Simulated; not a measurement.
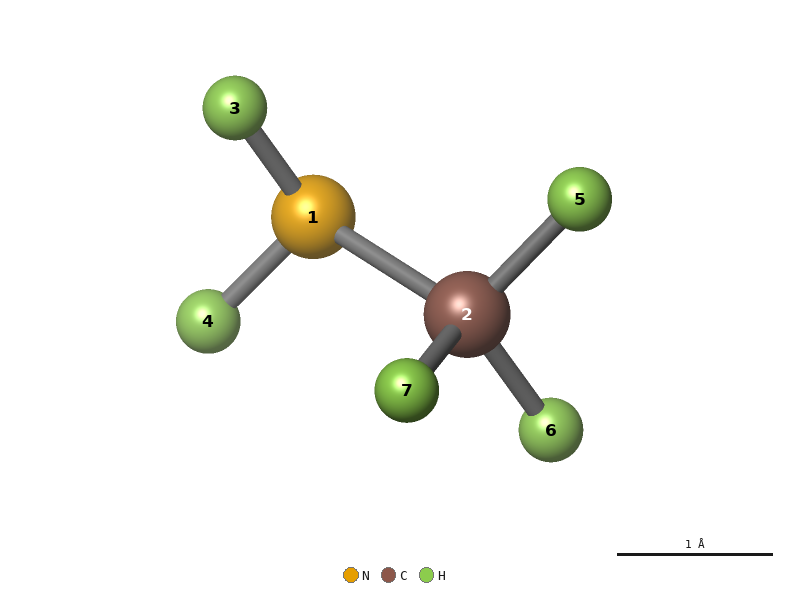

The atoms are numbered. The geometry was computed by an optimisation with PBE0-D4/def2-TZVP.

Question: How are the neighbours of atom 2 arranged?

Answer: C2 has 4 neighbours (N1 at 1.45, H5 at 1.09, H6 at 1.09, H7 at 1.10 Å); the arrangement is tetrahedral.

Question: What is the geometry at N1?

Answer: N1 has 3 neighbours (C2 at 1.45, H3 at 1.01, H4 at 1.01 Å); the arrangement is trigonal pyramidal.

The PBE0-D4/def2-TZVP relaxation behind this (7 atoms in its input) needed 8.1 s (wall time) on 4 threads of AMD EPYC. The host was shared, so the time is rough. The program was a development build.
